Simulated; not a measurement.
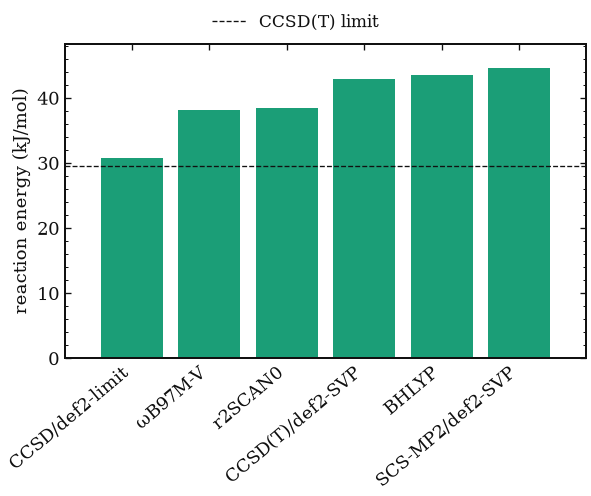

Electronic reaction energy of GeCl₃F ([F][Ge]([Cl])([Cl])[Cl]) + NH₃ (N) → GeNH₂Cl₃ ([NH2][Ge]([Cl])([Cl])[Cl]) + HF (F) (SMILES in brackets) at several levels (functionals in def2-TZVPP unless a basis is named), isolated molecules at PBE0-D4 triple-zeta geometries, minima by their frequencies, no zero-point or thermal terms. The line is frozen-core CCSD(T) at the basis limit (MP2 extrapolated from triple and quadruple zeta, plus CCSD(T) less MP2 in a smaller set). No dispersion term is added to r2SCAN0 and BHLYP. The distance of CCSD(T)/def2-SVP and SCS-MP2/def2-SVP to the limit includes basis error.

Q: Which level comes closest to the line (CCSD(T) limit), and which misses most?

A: Closest CCSD/def2-limit (30.7 kJ/mol), against 29.6 kJ/mol; farthest SCS-MP2/def2-SVP (44.6 kJ/mol).

Q: Give the values.

A:
```csv
level,kJ/mol,less CCSD(T) limit
CCSD/def2-limit,30.7,1.1
ωB97M-V,38.2,8.6
r2SCAN0,38.4,8.8
CCSD(T)/def2-SVP,42.9,13.3
BHLYP,43.5,13.9
SCS-MP2/def2-SVP,44.6,15.0
CCSD(T) limit,29.6,0.0
```

Note: no scalar relativity up to krypton; outer-core shells are correlated without core-valence functions, which makes the correlated values less sure.
